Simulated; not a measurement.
For Fm in [Rn] 5f12 7s2, the spin moment of the 5f shell is fixed at a series of values. The calculation used the in-house radial solver at this level: scalar-relativistic Kohn-Sham, BLYP, spin-polarised, spherical densities, point nucleus. Wanted, and plotted below: the energy and the exchange splitting.

The energy falls with the moment, to −0.560 eV at M = 2 μB, the largest moment run, in line with Hund's first rule (at fractional spins the functional's fractional-spin error adds to the fall). A fit E = −I M²/4 gives an exchange integral I of about 0.56 eV, and the exchange splitting grows nearly in proportion to M, to 1.12 eV (0.56 eV per μB).

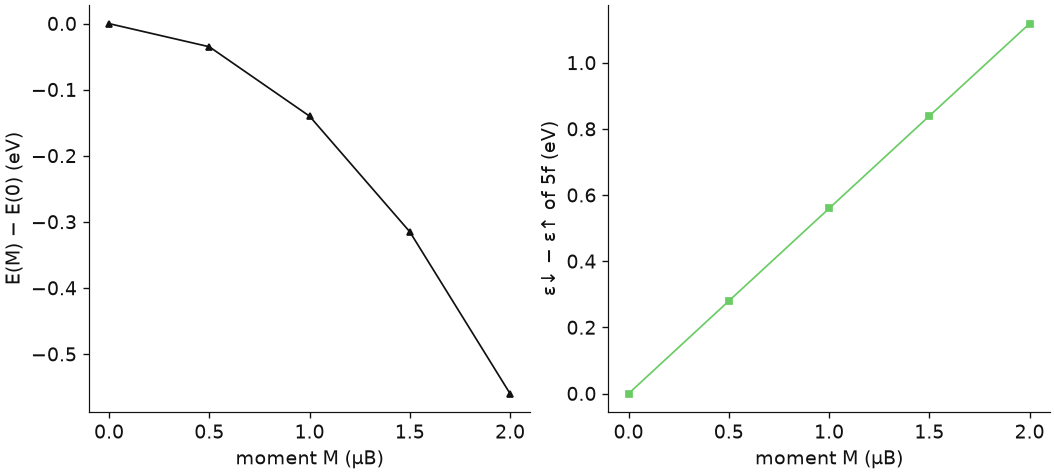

Time and hardware: 5 timed runs behind this took 0.43 to 0.64 s of wall time each (median 0.52 s), on one thread (processor not recorded).
